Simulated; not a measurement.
## Molecular dynamics, with input and output: SnH6O (part 1 of 3)

SnH6O, computed with RKS PBE0/def2-SVP.

It belongs to a series of runs on one base structure; here: dynamics from the highest image of the converged band.

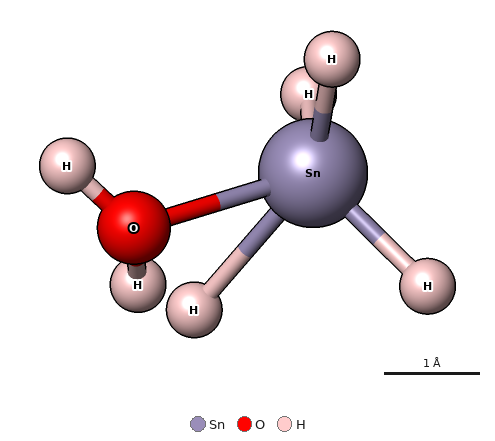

The starting structure (ball-and-stick view, seen at a tilt). Sticks mark near contacts. Bond lengths as drawn: H–O 0.97 to 1.21 Å, H–Sn 1.71 to 2.12 Å and O–Sn 2.18 Å.

**Input**
```yaml
crystal:
  periodic: [false, false, false]
  atoms:
    - { symbol: Sn, position_ang: [0.054462, -0.098211, -0.090938] }
    - { symbol: O, position_ang: [0.156069, -0.209956, 2.087643] }
    - { symbol: H, position_ang: [-0.649509, -0.243744, 2.624979] }
    - { symbol: H, position_ang: [1.547762, 0.355847, -0.782212] }
    - { symbol: H, position_ang: [-0.934863, 1.311328, 0.067021] }
    - { symbol: H, position_ang: [-0.871814, -1.267839, -0.932368] }
    - { symbol: H, position_ang: [1.009294, -1.742944, 0.845032] }
    - { symbol: H, position_ang: [0.654998, -1.231879, 1.679644] }
basis:
  gaussian: { orbitals: def2-SVP }
hamiltonian:
  xc: pbe0
md:
  timestep: 0.5
  n_steps: 200
  ensemble: nve
  temperature: 100.0
  initial_velocities: maxwell_boltzmann
  seed: 10118
```

Hardware: 1 thread of Arm Neoverse N1, 98 GiB of memory available, shared host.

Launched with:
```bash
dft run input.yaml --threads 1 --pin off --max-ram 2048MiB --backend cpu --events-out ev --progress --plain --runs-dir out
```

**Log**
```
Engine: dft, aarch64-unknown-linux-gnu
Functional definition: PBE0
  parameter a = 0.25
  parameter kappa = 0.804
  parameter beta = 0.06672455060314922
  exchange = (1 - a)*pbe_x(kappa = kappa, mu = beta*pi^2/3) + a*exact_x
  correlation = pbe_c(beta = beta)
835 factors; integrals over basis functions are off by at most 3.7e-4 eV
mean field evaluation 1: about -7966.1028 eV, gradient 4.4e1 eV
mean field evaluation 2: about -7954.9605 eV, gradient 8.6e1 eV
mean field evaluation 4: about -7969.6389 eV, gradient 1.2e0 eV
mean field evaluation 8: about -7969.6391 eV, gradient 1.0e-2 eV
mean field -7969.63907918 eV, -292.8788341446 hartree, gradient 5.4e-5 eV, S^2 0.000000; 0 other end points of the search recorded, 0 dependent functions left out
the calculation of the forces begins
reference -7969.63910867 eV, -292.8788352283 hartree; 18, 18 occupied and 52, 52 virtual orbitals, 835 factors
md step     0: t =     0.00 fs  T =   100.0 K  F+E_penalty+E_count = -7969.63907918 eV  E_kin = 0.077556 eV  conserved = -7969.56152318 eV  (21 SCF iters)
these checks for a lower state are left out or cut short: starts, cluster_reference, orbital_swaps, neighbouring_geometries, increment
835 factors; integrals over basis functions are off by at most 3.7e-4 eV
mean field evaluation 16: about -7969.6380 eV, gradient 3.7e-2 eV
mean field -7969.63801551 eV, -292.8787950552 hartree, gradient 5.9e-5 eV, S^2 0.000000; 0 other end points of the search recorded, 0 dependent functions left out
the calculation of the forces begins
reference -7969.63804502 eV, -292.8787961397 hartree; 18, 18 occupied and 52, 52 virtual orbitals, 835 factors
md step     1: t =     0.50 fs  T =    98.6 K  F+E_penalty+E_count = -7969.63801551 eV  E_kin = 0.076501 eV  conserved = -7969.56151480 eV  (23 SCF iters)
[... from here on the SCF iterations and repeated set-up lines of each step are left out, up to the last step ...]
md step     2: t =     1.00 fs  T =    94.7 K  F+E_penalty+E_count = -7969.63495765 eV  E_kin = 0.073464 eV  conserved = -7969.56149379 eV  (23 SCF iters)
md step     3: t =     1.50 fs  T =    88.7 K  F+E_penalty+E_count = -7969.63023440 eV  E_kin = 0.068771 eV  conserved = -7969.56146306 eV  (23 SCF iters)
md step     4: t =     2.00 fs  T =    81.1 K  F+E_penalty+E_count = -7969.62433087 eV  E_kin = 0.062905 eV  conserved = -7969.56142627 eV  (23 SCF iters)
md step     5: t =     2.50 fs  T =    72.8 K  F+E_penalty+E_count = -7969.61783015 eV  E_kin = 0.056443 eV  conserved = -7969.56138752 eV  (23 SCF iters)
md step     6: t =     3.00 fs  T =    64.5 K  F+E_penalty+E_count = -7969.61134819 eV  E_kin = 0.049997 eV  conserved = -7969.56135092 eV  (23 SCF iters)
md step     7: t =     3.50 fs  T =    56.9 K  F+E_penalty+E_count = -7969.60546796 eV  E_kin = 0.044148 eV  conserved = -7969.56132025 eV  (23 SCF iters)
md step     8: t =     4.00 fs  T =    50.8 K  F+E_penalty+E_count = -7969.60067868 eV  E_kin = 0.039380 eV  conserved = -7969.56129863 eV  (21 SCF iters)
md step     9: t =     4.50 fs  T =    46.5 K  F+E_penalty+E_count = -7969.59732584 eV  E_kin = 0.036038 eV  conserved = -7969.56128817 eV  (21 SCF iters)
md step    10: t =     5.00 fs  T =    44.2 K  F+E_penalty+E_count = -7969.59557728 eV  E_kin = 0.034288 eV  conserved = -7969.56128971 eV  (21 SCF iters)
md step    11: t =     5.50 fs  T =    44.0 K  F+E_penalty+E_count = -7969.59540995 eV  E_kin = 0.034107 eV  conserved = -7969.56130276 eV  (21 SCF iters)
md step    12: t =     6.00 fs  T =    45.5 K  F+E_penalty+E_count = -7969.59661882 eV  E_kin = 0.035294 eV  conserved = -7969.56132518 eV  (21 SCF iters)
md step    13: t =     6.50 fs  T =    48.3 K  F+E_penalty+E_count = -7969.59884886 eV  E_kin = 0.037495 eV  conserved = -7969.56135393 eV  (23 SCF iters)
md step    14: t =     7.00 fs  T =    51.9 K  F+E_penalty+E_count = -7969.60164465 eV  E_kin = 0.040259 eV  conserved = -7969.56138520 eV  (23 SCF iters)
md step    15: t =     7.50 fs  T =    55.6 K  F+E_penalty+E_count = -7969.60451238 eV  E_kin = 0.043098 eV  conserved = -7969.56141460 eV  (23 SCF iters)
md step    16: t =     8.00 fs  T =    58.7 K  F+E_penalty+E_count = -7969.60698767 eV  E_kin = 0.045549 eV  conserved = -7969.56143823 eV  (23 SCF iters)
md step    17: t =     8.50 fs  T =    60.9 K  F+E_penalty+E_count = -7969.60869973 eV  E_kin = 0.047247 eV  conserved = -7969.56145253 eV  (23 SCF iters)
md step    18: t =     9.00 fs  T =    61.9 K  F+E_penalty+E_count = -7969.60942749 eV  E_kin = 0.047973 eV  conserved = -7969.56145480 eV  (22 SCF iters)
md step    19: t =     9.50 fs  T =    61.5 K  F+E_penalty+E_count = -7969.60914201 eV  E_kin = 0.047699 eV  conserved = -7969.56144345 eV  (23 SCF iters)
md step    20: t =    10.00 fs  T =    60.1 K  F+E_penalty+E_count = -7969.60803166 eV  E_kin = 0.046614 eV  conserved = -7969.56141793 eV  (23 SCF iters)
md step    21: t =    10.50 fs  T =    58.2 K  F+E_penalty+E_count = -7969.60650876 eV  E_kin = 0.045130 eV  conserved = -7969.56137917 eV  (23 SCF iters)
md step    22: t =    11.00 fs  T =    56.6 K  F+E_penalty+E_count = -7969.60519465 eV  E_kin = 0.043865 eV  conserved = -7969.56132941 eV  (23 SCF iters)
md step    23: t =    11.50 fs  T =    56.2 K  F+E_penalty+E_count = -7969.60488370 eV  E_kin = 0.043611 eV  conserved = -7969.56127234 eV  (23 SCF iters)
md step    24: t =    12.00 fs  T =    58.4 K  F+E_penalty+E_count = -7969.60648642 eV  E_kin = 0.045274 eV  conserved = -7969.56121259 eV  (23 SCF iters)
md step    25: t =    12.50 fs  T =    64.2 K  F+E_penalty+E_count = -7969.61095546 eV  E_kin = 0.049799 eV  conserved = -7969.56115609 eV  (22 SCF iters)
md step    26: t =    13.00 fs  T =    74.9 K  F+E_penalty+E_count = -7969.61919642 eV  E_kin = 0.058087 eV  conserved = -7969.56110975 eV  (22 SCF iters)
md step    27: t =    13.50 fs  T =    91.4 K  F+E_penalty+E_count = -7969.63196472 eV  E_kin = 0.070883 eV  conserved = -7969.56108213 eV  (22 SCF iters)
md step    28: t =    14.00 fs  T =   114.3 K  F+E_penalty+E_count = -7969.64974142 eV  E_kin = 0.088657 eV  conserved = -7969.56108468 eV  (22 SCF iters)
md step    29: t =    14.50 fs  T =   143.7 K  F+E_penalty+E_count = -7969.67257213 eV  E_kin = 0.111439 eV  conserved = -7969.56113335 eV  (22 SCF iters)
md step    30: t =    15.00 fs  T =   178.7 K  F+E_penalty+E_count = -7969.69984991 eV  E_kin = 0.138601 eV  conserved = -7969.56124875 eV  (22 SCF iters)
md step    31: t =    15.50 fs  T =   217.4 K  F+E_penalty+E_count = -7969.73004676 eV  E_kin = 0.168596 eV  conserved = -7969.56145107 eV  (22 SCF iters)
md step    32: t =    16.00 fs  T =   256.2 K  F+E_penalty+E_count = -7969.76047947 eV  E_kin = 0.198735 eV  conserved = -7969.56174398 eV  (22 SCF iters)
md step    33: t =    16.50 fs  T =   290.5 K  F+E_penalty+E_count = -7969.78735841 eV  E_kin = 0.225276 eV  conserved = -7969.56208246 eV  (22 SCF iters)
md step    34: t =    17.00 fs  T =   314.9 K  F+E_penalty+E_count = -7969.80656837 eV  E_kin = 0.244229 eV  conserved = -7969.56233961 eV  (22 SCF iters)
md step    35: t =    17.50 fs  T =   326.6 K  F+E_penalty+E_count = -7969.81559630 eV  E_kin = 0.253276 eV  conserved = -7969.56232002 eV  (22 SCF iters)
md step    36: t =    18.00 fs  T =   328.0 K  F+E_penalty+E_count = -7969.81626615 eV  E_kin = 0.254378 eV  conserved = -7969.56188859 eV  (22 SCF iters)
md step    37: t =    18.50 fs  T =   329.0 K  F+E_penalty+E_count = -7969.81631163 eV  E_kin = 0.255122 eV  conserved = -7969.56119006 eV  (22 SCF iters)
md step    38: t =    19.00 fs  T =   343.1 K  F+E_penalty+E_count = -7969.82681479 eV  E_kin = 0.266112 eV  conserved = -7969.56070271 eV  (22 SCF iters)
md step    39: t =    19.50 fs  T =   379.4 K  F+E_penalty+E_count = -7969.85513881 eV  E_kin = 0.294260 eV  conserved = -7969.56087853 eV  (22 SCF iters)
md step    40: t =    20.00 fs  T =   434.4 K  F+E_penalty+E_count = -7969.89859409 eV  E_kin = 0.336932 eV  conserved = -7969.56166241 eV  (22 SCF iters)
md step    41: t =    20.50 fs  T =   493.6 K  F+E_penalty+E_count = -7969.94536328 eV  E_kin = 0.382840 eV  conserved = -7969.56252286 eV  (22 SCF iters)
md step    42: t =    21.00 fs  T =   540.6 K  F+E_penalty+E_count = -7969.98222326 eV  E_kin = 0.419264 eV  conserved = -7969.56295919 eV  (22 SCF iters)
md step    43: t =    21.50 fs  T =   566.3 K  F+E_penalty+E_count = -7970.00206313 eV  E_kin = 0.439217 eV  conserved = -7969.56284632 eV  (22 SCF iters)
md step    44: t =    22.00 fs  T =   572.2 K  F+E_penalty+E_count = -7970.00611574 eV  E_kin = 0.443754 eV  conserved = -7969.56236191 eV  (22 SCF iters)
md step    45: t =    22.50 fs  T =   567.1 K  F+E_penalty+E_count = -7970.00156853 eV  E_kin = 0.439807 eV  conserved = -7969.56176174 eV  (22 SCF iters)
md step    46: t =    23.00 fs  T =   562.8 K  F+E_penalty+E_count = -7969.99770702 eV  E_kin = 0.436463 eV  conserved = -7969.56124407 eV  (22 SCF iters)
md step    47: t =    23.50 fs  T =   569.7 K  F+E_penalty+E_count = -7970.00272820 eV  E_kin = 0.441801 eV  conserved = -7969.56092688 eV  (22 SCF iters)
md step    48: t =    24.00 fs  T =   594.2 K  F+E_penalty+E_count = -7970.02173489 eV  E_kin = 0.460862 eV  conserved = -7969.56087295 eV  (22 SCF iters)
md step    49: t =    24.50 fs  T =   637.7 K  F+E_penalty+E_count = -7970.05564630 eV  E_kin = 0.494536 eV  conserved = -7969.56110982 eV  (22 SCF iters)
md step    50: t =    25.00 fs  T =   695.2 K  F+E_penalty+E_count = -7970.10077298 eV  E_kin = 0.539151 eV  conserved = -7969.56162239 eV  (22 SCF iters)
md step    51: t =    25.50 fs  T =   756.7 K  F+E_penalty+E_count = -7970.14919279 eV  E_kin = 0.586881 eV  conserved = -7969.56231152 eV  (22 SCF iters)
md step    52: t =    26.00 fs  T =   809.2 K  F+E_penalty+E_count = -7970.19053082 eV  E_kin = 0.627592 eV  conserved = -7969.56293875 eV  (22 SCF iters)
md step    53: t =    26.50 fs  T =   841.6 K  F+E_penalty+E_count = -7970.21585446 eV  E_kin = 0.652725 eV  conserved = -7969.56312951 eV  (22 SCF iters)
md step    54: t =    27.00 fs  T =   852.0 K  F+E_penalty+E_count = -7970.22333213 eV  E_kin = 0.660761 eV  conserved = -7969.56257094 eV  (22 SCF iters)
md step    55: t =    27.50 fs  T =   852.3 K  F+E_penalty+E_count = -7970.22243675 eV  E_kin = 0.661021 eV  conserved = -7969.56141613 eV  (22 SCF iters)
md step    56: t =    28.00 fs  T =   864.5 K  F+E_penalty+E_count = -7970.23096111 eV  E_kin = 0.670490 eV  conserved = -7969.56047116 eV  (22 SCF iters)
md step    57: t =    28.50 fs  T =   905.6 K  F+E_penalty+E_count = -7970.26293876 eV  E_kin = 0.702355 eV  conserved = -7969.56058423 eV  (22 SCF iters)
md step    58: t =    29.00 fs  T =   973.3 K  F+E_penalty+E_count = -7970.31656942 eV  E_kin = 0.754864 eV  conserved = -7969.56170520 eV  (22 SCF iters)
md step    59: t =    29.50 fs  T =  1047.0 K  F+E_penalty+E_count = -7970.37497774 eV  E_kin = 0.812045 eV  conserved = -7969.56293267 eV  (22 SCF iters)
md step    60: t =    30.00 fs  T =  1103.3 K  F+E_penalty+E_count = -7970.41914695 eV  E_kin = 0.855664 eV  conserved = -7969.56348253 eV  (22 SCF iters)
md step    61: t =    30.50 fs  T =  1130.2 K  F+E_penalty+E_count = -7970.43974698 eV  E_kin = 0.876500 eV  conserved = -7969.56324731 eV  (22 SCF iters)
md step    62: t =    31.00 fs  T =  1130.6 K  F+E_penalty+E_count = -7970.43943996 eV  E_kin = 0.876874 eV  conserved = -7969.56256637 eV  (22 SCF iters)
md step    63: t =    31.50 fs  T =  1117.1 K  F+E_penalty+E_count = -7970.42821395 eV  E_kin = 0.866393 eV  conserved = -7969.56182088 eV  (22 SCF iters)
md step    64: t =    32.00 fs  T =  1104.1 K  F+E_penalty+E_count = -7970.41754705 eV  E_kin = 0.856295 eV  conserved = -7969.56125253 eV  (22 SCF iters)
md step    65: t =    32.50 fs  T =  1103.0 K  F+E_penalty+E_count = -7970.41640558 eV  E_kin = 0.855433 eV  conserved = -7969.56097248 eV  (22 SCF iters)
md step    66: t =    33.00 fs  T =  1119.5 K  F+E_penalty+E_count = -7970.42924597 eV  E_kin = 0.868226 eV  conserved = -7969.56101950 eV  (22 SCF iters)
md step    67: t =    33.50 fs  T =  1152.6 K  F+E_penalty+E_count = -7970.45527675 eV  E_kin = 0.893885 eV  conserved = -7969.56139169 eV  (22 SCF iters)
md step    68: t =    34.00 fs  T =  1194.6 K  F+E_penalty+E_count = -7970.48854640 eV  E_kin = 0.926519 eV  conserved = -7969.56202696 eV  (22 SCF iters)
md step    69: t =    34.50 fs  T =  1233.2 K  F+E_penalty+E_count = -7970.51913589 eV  E_kin = 0.956393 eV  conserved = -7969.56274248 eV  (22 SCF iters)
md step    70: t =    35.00 fs  T =  1254.7 K  F+E_penalty+E_count = -7970.53627719 eV  E_kin = 0.973088 eV  conserved = -7969.56318871 eV  (22 SCF iters)
md step    71: t =    35.50 fs  T =  1251.8 K  F+E_penalty+E_count = -7970.53383502 eV  E_kin = 0.970884 eV  conserved = -7969.56295099 eV  (22 SCF iters)
md step    72: t =    36.00 fs  T =  1230.5 K  F+E_penalty+E_count = -7970.51626003 eV  E_kin = 0.954338 eV  conserved = -7969.56192222 eV  (22 SCF iters)
md step    73: t =    36.50 fs  T =  1210.5 K  F+E_penalty+E_count = -7970.49947992 eV  E_kin = 0.938781 eV  conserved = -7969.56069916 eV  (22 SCF iters)
md step    74: t =    37.00 fs  T =  1213.8 K  F+E_penalty+E_count = -7970.50166302 eV  E_kin = 0.941367 eV  conserved = -7969.56029609 eV  (22 SCF iters)
md step    75: t =    37.50 fs  T =  1247.6 K  F+E_penalty+E_count = -7970.52869548 eV  E_kin = 0.967599 eV  conserved = -7969.56109658 eV  (22 SCF iters)
md step    76: t =    38.00 fs  T =  1297.7 K  F+E_penalty+E_count = -7970.56886120 eV  E_kin = 1.006470 eV  conserved = -7969.56239164 eV  (22 SCF iters)
md step    77: t =    38.50 fs  T =  1340.5 K  F+E_penalty+E_count = -7970.60282367 eV  E_kin = 1.039603 eV  conserved = -7969.56322065 eV  (22 SCF iters)
md step    78: t =    39.00 fs  T =  1359.5 K  F+E_penalty+E_count = -7970.61761823 eV  E_kin = 1.054370 eV  conserved = -7969.56324853 eV  (22 SCF iters)
md step    79: t =    39.50 fs  T =  1353.2 K  F+E_penalty+E_count = -7970.61219592 eV  E_kin = 1.049464 eV  conserved = -7969.56273239 eV  (22 SCF iters)
md step    80: t =    40.00 fs  T =  1330.8 K  F+E_penalty+E_count = -7970.59415845 eV  E_kin = 1.032094 eV  conserved = -7969.56206459 eV  (22 SCF iters)
md step    81: t =    40.50 fs  T =  1305.4 K  F+E_penalty+E_count = -7970.57391749 eV  E_kin = 1.012410 eV  conserved = -7969.56150726 eV  (22 SCF iters)
md step    82: t =    41.00 fs  T =  1288.4 K  F+E_penalty+E_count = -7970.56044418 eV  E_kin = 0.999268 eV  conserved = -7969.56117666 eV  (22 SCF iters)
md step    83: t =    41.50 fs  T =  1286.9 K  F+E_penalty+E_count = -7970.55917994 eV  E_kin = 0.998066 eV  conserved = -7969.56111351 eV  (22 SCF iters)
md step    84: t =    42.00 fs  T =  1302.1 K  F+E_penalty+E_count = -7970.57122481 eV  E_kin = 1.009895 eV  conserved = -7969.56132989 eV  (22 SCF iters)
md step    85: t =    42.50 fs  T =  1329.8 K  F+E_penalty+E_count = -7970.59313194 eV  E_kin = 1.031325 eV  conserved = -7969.56180668 eV  (22 SCF iters)
md step    86: t =    43.00 fs  T =  1360.2 K  F+E_penalty+E_count = -7970.61734723 eV  E_kin = 1.054900 eV  conserved = -7969.56244738 eV  (22 SCF iters)
md step    87: t =    43.50 fs  T =  1380.9 K  F+E_penalty+E_count = -7970.63395582 eV  E_kin = 1.070937 eV  conserved = -7969.56301891 eV  (22 SCF iters)
md step    88: t =    44.00 fs  T =  1381.4 K  F+E_penalty+E_count = -7970.63450655 eV  E_kin = 1.071351 eV  conserved = -7969.56315560 eV  (22 SCF iters)
md step    89: t =    44.50 fs  T =  1360.3 K  F+E_penalty+E_count = -7970.61757455 eV  E_kin = 1.055021 eV  conserved = -7969.56255354 eV  (22 SCF iters)
md step    90: t =    45.00 fs  T =  1330.1 K  F+E_penalty+E_count = -7970.59291909 eV  E_kin = 1.031561 eV  conserved = -7969.56135779 eV  (22 SCF iters)
md step    91: t =    45.50 fs  T =  1313.1 K  F+E_penalty+E_count = -7970.57874321 eV  E_kin = 1.018409 eV  conserved = -7969.56033467 eV  (22 SCF iters)
md step    92: t =    46.00 fs  T =  1328.0 K  F+E_penalty+E_count = -7970.59023097 eV  E_kin = 1.029925 eV  conserved = -7969.56030598 eV  (22 SCF iters)
md step    93: t =    46.50 fs  T =  1375.1 K  F+E_penalty+E_count = -7970.62775969 eV  E_kin = 1.066481 eV  conserved = -7969.56127885 eV  (22 SCF iters)
md step    94: t =    47.00 fs  T =  1436.7 K  F+E_penalty+E_count = -7970.67673478 eV  E_kin = 1.114276 eV  conserved = -7969.56245857 eV  (22 SCF iters)
md step    95: t =    47.50 fs  T =  1490.3 K  F+E_penalty+E_count = -7970.71893952 eV  E_kin = 1.155833 eV  conserved = -7969.56310650 eV  (22 SCF iters)
md step    96: t =    48.00 fs  T =  1522.3 K  F+E_penalty+E_count = -7970.74366835 eV  E_kin = 1.180605 eV  conserved = -7969.56306306 eV  (22 SCF iters)
md step    97: t =    48.50 fs  T =  1532.0 K  F+E_penalty+E_count = -7970.75076658 eV  E_kin = 1.188191 eV  conserved = -7969.56257601 eV  (28 SCF iters)
md step    98: t =    49.00 fs  T =  1528.4 K  F+E_penalty+E_count = -7970.74732968 eV  E_kin = 1.185370 eV  conserved = -7969.56195971 eV  (23 SCF iters)
md step    99: t =    49.50 fs  T =  1523.4 K  F+E_penalty+E_count = -7970.74290757 eV  E_kin = 1.181471 eV  conserved = -7969.56143702 eV  (28 SCF iters)
md step   100: t =    50.00 fs  T =  1527.5 K  F+E_penalty+E_count = -7970.74582453 eV  E_kin = 1.184685 eV  conserved = -7969.56113914 eV  (28 SCF iters)
md step   101: t =    50.50 fs  T =  1547.0 K  F+E_penalty+E_count = -7970.76089630 eV  E_kin = 1.199755 eV  conserved = -7969.56114147 eV  (28 SCF iters)
md step   102: t =    51.00 fs  T =  1581.6 K  F+E_penalty+E_count = -7970.78813456 eV  E_kin = 1.226661 eV  conserved = -7969.56147374 eV  (28 SCF iters)
md step   103: t =    51.50 fs  T =  1625.0 K  F+E_penalty+E_count = -7970.82233829 eV  E_kin = 1.260251 eV  conserved = -7969.56208745 eV  (28 SCF iters)
md step   104: t =    52.00 fs  T =  1665.0 K  F+E_penalty+E_count = -7970.85406498 eV  E_kin = 1.291272 eV  conserved = -7969.56279282 eV  (28 SCF iters)
md step   105: t =    52.50 fs  T =  1688.6 K  F+E_penalty+E_count = -7970.87283984 eV  E_kin = 1.309615 eV  conserved = -7969.56322500 eV  (27 SCF iters)
md step   106: t =    53.00 fs  T =  1688.9 K  F+E_penalty+E_count = -7970.87284080 eV  E_kin = 1.309867 eV  conserved = -7969.56297404 eV  (26 SCF iters)
```

The PBE0/def2-SVP dynamics run behind this (8 atoms in its input) needed 13 min of wall time on one thread of Arm Neoverse N1. The machine was shared with other jobs. The program was a development build.
